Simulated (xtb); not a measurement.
## CH$_{5}$FOSi$_{2}$: property calculation

System: CH$_{5}$FOSi$_{2}$, SMILES F[SiH]1OC1[SiH3].
Method: GFN2-xTB, GBSA solvent cs2 (xtb 6.7.1).

The geometry was optimised with GFN2-xTB.

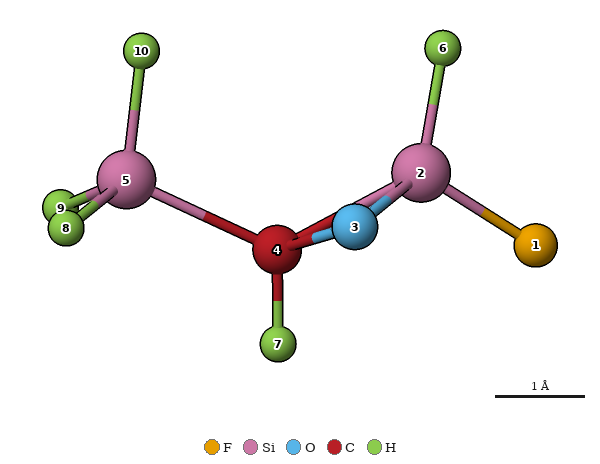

*The structure as given in the input (ball-and-stick view, seen at a tilt; atoms are numbered from 1 in the order of the input).*

Bond lengths as drawn: C–H 1.09 Å, C–O 1.51 Å, C–Si 1.84 to 1.89 Å, F–Si 1.60 Å, H–Si 1.43 to 1.47 Å and O–Si 1.62 Å.

## Input (mol.json)
```
{"schema_name": "qcschema_molecule", "schema_version": 2, "symbols": ["F", "Si", "O", "C", "Si", "H", "H", "H", "H", "H"], "geometry": [-4.72442303, 0.85168445, -3.39519534, -2.17841014, 1.50757437, -1.88488465, 0.31940151, -0.00745308, -2.81928618, -0.45804316, -1.05434812, -0.27667102, 2.1622303, -0.71370231, 2.11267601, -2.08908278, 4.15712535, -1.36245663, -1.20881056, -2.94785937, -0.5374759, 4.41557753, -2.08369328, 1.28165005, 1.17726158, -1.78160922, 4.47079532, 2.74133498, 1.97552536, 2.41651941], "molecular_charge": 0, "molecular_multiplicity": 1}
```

Run as:
```bash
xtb mol.json --gfn2 --ceh --norestart --gbsa cs2 > xtb.out
```

## Log
```
* xtb version 6.7.1
   ID    Z sym.   atoms
    1    9 F      1
    2   14 Si     2, 5
    3    8 O      3
    4    6 C      4
    5    1 H      6-10

           -------------------------------------------------
          |                Calculation Setup                |
           -------------------------------------------------

          program call               : xtb mol.json --gfn2 --ceh --norestart --gbsa cs2
          coordinate file            : mol.json
          omp threads                :                     1

------------------------------------
 Calculation of CEH charges
 CEH charges written to ceh.charges
------------------------------------

           -------------------------------------------------
          |                 G F N 2 - x T B                 |
           -------------------------------------------------

      * Hamiltonian:
        H0-scaling (s, p, d)           1.850000    2.230000    2.230000
        zeta-weighting                 0.500000
      * Dispersion:
        s8                             2.700000
        a1                             0.520000
        a2                             5.000000
        s9                             5.000000
      * Repulsion:
        kExp                           1.500000    1.000000
        rExp                           1.000000
      * Coulomb:
        alpha                          2.000000
        third order                    shell-resolved
        anisotropic                    true
        a3                             3.000000
        a5                             4.000000
        cn-shift                       1.200000
        cn-exp                         4.000000
        max-rad                        5.000000

      * Solvation model:               GBSA
        Solvent                        cs2
        Parameter file                 internal GFN2-xTB/GBSA
        Dielectric constant                2.6400E+00
        Reference state                gsolv [1 M gas/solution]
        Free energy shift                  4.4792E-03 Eh       2.8107E+00 kcal/mol
        Temperature                        2.9815E+02 K
        Density                            1.2600E+00 kg/L
        Solvent mass                       7.6140E+01 g/mol
        Interaction kernel             Still
        Born radius scaling (c1)           1.4064E+00
        Born radii integrator          GBOBC
        Born offset                        1.6537E-03 a0       3.1251E-03 AA
        H-bond correction              false
        Ion screening                  false
        Surface tension                    1.0000E-05 Eh       1.5569E+01 dyn/cm
        Grid points                               230 per atom

          ...................................................
          :                      SETUP                      :
          :.................................................:
          :  # basis functions                  37          :
          :  # atomic orbitals                  35          :
          :  # shells                           17          :
          :  # electrons                        30          :
          :  max. iterations                   250          :
          :  Hamiltonian                  GFN2-xTB          :
          :  restarted?                      false          :
          :  GBSA solvation                   true          :
          :  PC potential                    false          :
          :  electronic temp.          300.0000000     K    :
          :  accuracy                    1.0000000          :
          :  -> integral cutoff          0.2500000E+02      :
          :  -> integral neglect         0.1000000E-07      :
          :  -> SCF convergence          0.1000000E-05 Eh   :
          :  -> wf. convergence          0.1000000E-03 e    :
          :  Broyden damping             0.4000000          :
          :  net charge                          0          :
          :  unpaired electrons                  0          :
          ...................................................

 iter      E             dE          RMSdq      gap      omega  full diag
   1    -16.9716346 -0.169716E+02  0.782E+00    5.45       0.0  T
   2    -17.0933718 -0.121737E+00  0.359E+00    4.26       1.0  T
   3    -17.0905022  0.286964E-02  0.281E+00    4.93       1.0  T
   4    -17.1100763 -0.195741E-01  0.117E+00    4.52       1.0  T
   5    -17.1110817 -0.100548E-02  0.732E-01    4.62       1.0  T
   6    -17.1112585 -0.176799E-03  0.236E-01    4.59       1.0  T
   7    -17.1112960 -0.375075E-04  0.941E-02    4.59       1.0  T
   8    -17.1112972 -0.116981E-05  0.384E-02    4.59       1.0  T
   9    -17.1112988 -0.161383E-05  0.171E-02    4.59       1.8  T
  10    -17.1112986  0.271126E-06  0.928E-03    4.59       3.4  T
  11    -17.1112991 -0.500492E-06  0.210E-03    4.59      15.0  T
  12    -17.1112991  0.158237E-08  0.128E-03    4.59      24.7  T
  13    -17.1112991 -0.788972E-08  0.400E-04    4.59      79.1  T
  14    -17.1112991 -0.699163E-09  0.131E-04    4.59     241.6  T

   *** convergence criteria satisfied after 14 iterations ***

         #    Occupation            Energy/Eh            Energy/eV
      -------------------------------------------------------------
         1        2.0000           -0.8735250             -23.7698
       ...           ...                  ...                  ...
         9        2.0000           -0.5144716             -13.9995
        10        2.0000           -0.4896838             -13.3250
        11        2.0000           -0.4729821             -12.8705
        12        2.0000           -0.4357567             -11.8575
        13        2.0000           -0.4324551             -11.7677
        14        2.0000           -0.4100294             -11.1575
        15        2.0000           -0.3898852             -10.6093 (HOMO)
        16                         -0.2210963              -6.0163 (LUMO)
        17                         -0.1912824              -5.2051
        18                         -0.1869336              -5.0867
        19                         -0.1763453              -4.7986
        20                         -0.1541272              -4.1940
       ...                                ...                  ...
        35                          1.0160511              27.6482
      -------------------------------------------------------------
                  HL-Gap            0.1687889 Eh            4.5930 eV
             Fermi-level           -0.3054908 Eh           -8.3128 eV

 SCC (total)                   0 d,  0 h,  0 min,  0.006 sec
 SCC setup                      ...        0 min,  0.000 sec (  3.001%)
 Dispersion                     ...        0 min,  0.000 sec (  0.585%)
 classical contributions        ...        0 min,  0.000 sec (  0.159%)
 integral evaluation            ...        0 min,  0.001 sec ( 15.262%)
 iterations                     ...        0 min,  0.003 sec ( 54.005%)
 molecular gradient             ...        0 min,  0.001 sec ( 25.799%)
 printout                       ...        0 min,  0.000 sec (  1.043%)

         :::::::::::::::::::::::::::::::::::::::::::::::::::::
         ::                     SUMMARY                     ::
         :::::::::::::::::::::::::::::::::::::::::::::::::::::
         :: total energy             -16.994420729739 Eh    ::
         :: total w/o Gsasa/hb       -16.992591600406 Eh    ::
         :: gradient norm              0.007302630028 Eh/a0 ::
         :: HOMO-LUMO gap              4.592980091262 eV    ::
         ::.................................................::
         :: SCC energy               -17.111295713201 Eh    ::
         :: -> isotropic ES            0.064772823289 Eh    ::
         :: -> anisotropic ES         -0.002694512860 Eh    ::
         :: -> anisotropic XC          0.001350108937 Eh    ::
         :: -> dispersion             -0.006291445200 Eh    ::
         :: -> Gsolv                  -0.004113873579 Eh    ::
         ::    -> Gelec               -0.002284744246 Eh    ::
         ::    -> Gsasa               -0.006308300748 Eh    ::
         ::    -> Ghb                  0.000000000000 Eh    ::
         ::    -> Gshift               0.004479171415 Eh    ::
         :: repulsion energy           0.116874983462 Eh    ::
         :: add. restraining           0.000000000000 Eh    ::
         :: total charge              -0.000000000000 e     ::
         :::::::::::::::::::::::::::::::::::::::::::::::::::::

           -------------------------------------------------
          |                Property Printout                |
           -------------------------------------------------

    * Orbital Energies and Occupations

         #    Occupation            Energy/Eh            Energy/eV
      -------------------------------------------------------------
         1        2.0000           -0.8735250             -23.7698
       ...           ...                  ...                  ...
         3        2.0000           -0.7213406             -19.6287
         4        2.0000           -0.6298826             -17.1400
         5        2.0000           -0.5787448             -15.7484
         6        2.0000           -0.5363087             -14.5937
         7        2.0000           -0.5325296             -14.4909
         8        2.0000           -0.5295032             -14.4085
         9        2.0000           -0.5144716             -13.9995
        10        2.0000           -0.4896838             -13.3250
        11        2.0000           -0.4729821             -12.8705
        12        2.0000           -0.4357567             -11.8575
        13        2.0000           -0.4324551             -11.7677
        14        2.0000           -0.4100294             -11.1575
        15        2.0000           -0.3898852             -10.6093 (HOMO)
        16                         -0.2210963              -6.0163 (LUMO)
        17                         -0.1912824              -5.2051
        18                         -0.1869336              -5.0867
        19                         -0.1763453              -4.7986
        20                         -0.1541272              -4.1940
        21                         -0.1442151              -3.9243
        22                         -0.0998253              -2.7164
        23                         -0.0778269              -2.1178
        24                         -0.0614873              -1.6732
        25                         -0.0062041              -0.1688
        26                          0.0141255               0.3844
       ...                                ...                  ...
        35                          1.0160511              27.6482
      -------------------------------------------------------------
                  HL-Gap            0.1687889 Eh            4.5930 eV
             Fermi-level           -0.3054908 Eh           -8.3128 eV

     #   Z          covCN         q      C6AA      α(0)
     1   9 F        0.705    -0.267    11.962     4.084
     2  14 Si       3.297     0.593   117.689    22.041
     3   8 O        1.602    -0.423    21.328     6.233
     4   6 C        3.514    -0.114    24.245     7.274
     5  14 Si       3.648     0.440    99.016    19.079
     6   1 H        0.926    -0.017     3.370     2.871
     7   1 H        0.925     0.029     2.603     2.523
     8   1 H        0.918    -0.070     4.606     3.357
     9   1 H        0.918    -0.089     5.183     3.561
    10   1 H        0.918    -0.084     5.037     3.510

 Mol. C6AA /au·bohr⁶  :       1871.653001
 Mol. C8AA /au·bohr⁸  :      72353.789676
 Mol. α(0) /au        :         74.532078

Wiberg/Mayer (AO) data.
largest (>0.10) Wiberg bond orders for each atom

 ---------------------------------------------------------------------------
     #   Z sym  total        # sym  WBO       # sym  WBO       # sym  WBO
 ---------------------------------------------------------------------------
     1   9 F    1.192 --     2 Si   1.065
     2  14 Si   4.015 --     3 O    1.172     1 F    1.065     4 C    0.886
                             6 H    0.864
     3   8 O    2.163 --     2 Si   1.172     4 C    0.889
     4   6 C    3.801 --     7 H    0.985     3 O    0.889     2 Si   0.886
                             5 Si   0.885
     5  14 Si   3.617 --    10 H    0.903     8 H    0.900     9 H    0.898
                             4 C    0.885
     6   1 H    1.000 --     2 Si   0.864
     7   1 H    0.999 --     4 C    0.985
     8   1 H    0.995 --     5 Si   0.900
     9   1 H    0.992 --     5 Si   0.898
    10   1 H    0.993 --     5 Si   0.903
 ---------------------------------------------------------------------------

Topologies differ in total number of bonds
Writing topology from bond orders to xtbtopo.mol

molecular dipole:
                 x           y           z       tot (Debye)
 q only:        0.196       0.457       1.261
   full:        0.030       0.483       0.765       2.301
molecular quadrupole (traceless):
                xx          xy          yy          xz          yz          zz
 q only:       -1.055      -1.481       4.332      -1.371      -1.482      -3.277
  q+dip:       -2.171      -1.697       7.618      -2.351      -0.938      -5.447
   full:       -2.228      -1.490       6.194      -1.793      -1.634      -3.966

           -------------------------------------------------
          | TOTAL ENERGY              -16.994420729739 Eh   |
          | GRADIENT NORM               0.007302630028 Eh/α |
          | HOMO-LUMO GAP               4.592980091262 eV   |
           -------------------------------------------------

------------------------------------------------------------------------
------------------------------------------------------------------------
 total:
 *  cpu-time:     0 d,  0 h,  0 min,  0.015 sec
 * ratio c/w:     0.998 speedup
 SCF:
 *  cpu-time:     0 d,  0 h,  0 min,  0.006 sec
 * ratio c/w:     0.996 speedup
```

## Standard error
```
normal termination of xtb
```

## Key numbers

| quantity | value |
| --- | --- |
| outcome | converged |
| electrons treated | 30 |
| total energy | −16.994421 hartree |
| dispersion energy | −0.006291 hartree |
| solvation energy | −0.004114 hartree |
| basis functions | 37 |
| HOMO | −10.61 eV |
| LUMO | −6.02 eV |
| dipole moment | 2.30 D |
| hardware | 1 thread of Intel Xeon (Granite Rapids), 64 GiB of memory available, shared host |
| peak memory | 0.068 GiB |
